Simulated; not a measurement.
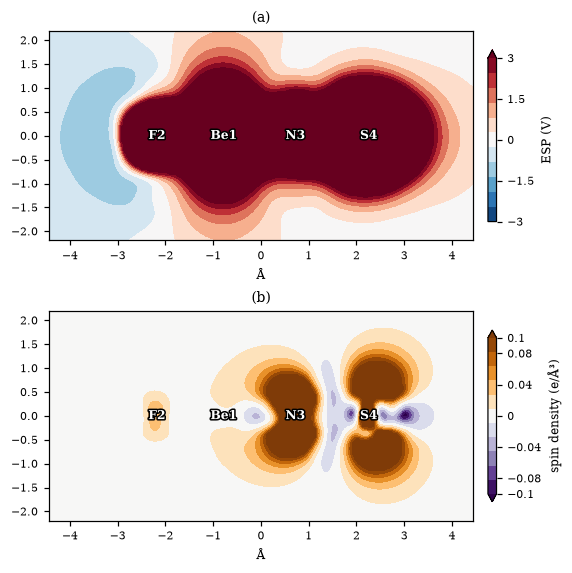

BeFNS (SMILES [F][Be][N]=S) (triplet). (a) molecular electrostatic potential; (b) spin density (α minus β) on a plane that holds the molecular axis.

Geometry: PBE0-D3(BJ)/pcseg-1.

Computed with an electronic-structure code, isolated molecule in a Gaussian basis; Kohn-Sham density functional theory, functional PBE0.

| atom | x (Å) | y (Å) | z (Å) |
| --- | --- | --- | --- |
| Be | 0.0000 | 0.0000 | -0.7853 |
| F | 0.0000 | 0.0000 | -2.1800 |
| N | 0.0000 | 0.0000 | 0.7128 |
| S | 0.0000 | 0.0000 | 2.2525 |

**Describe what can be read from this map.**

- Atoms in the plane: Be, F, N and S.
- The unpaired spin (2 electrons) lies mostly on S4 (about 1.1), N3 (about 0.7) and Be1 (about 0.1), in electrons by Hirshfeld's partition.
- Outside the dense part of the molecule the potential is most negative (−1.3 V) near F2.

Time and hardware: the run behind this (4 atoms in its input) took 17 s of wall time on one thread of Intel Xeon at 2.5 GHz (Skylake/Cascade Lake). The host was shared, and the program was a development build.
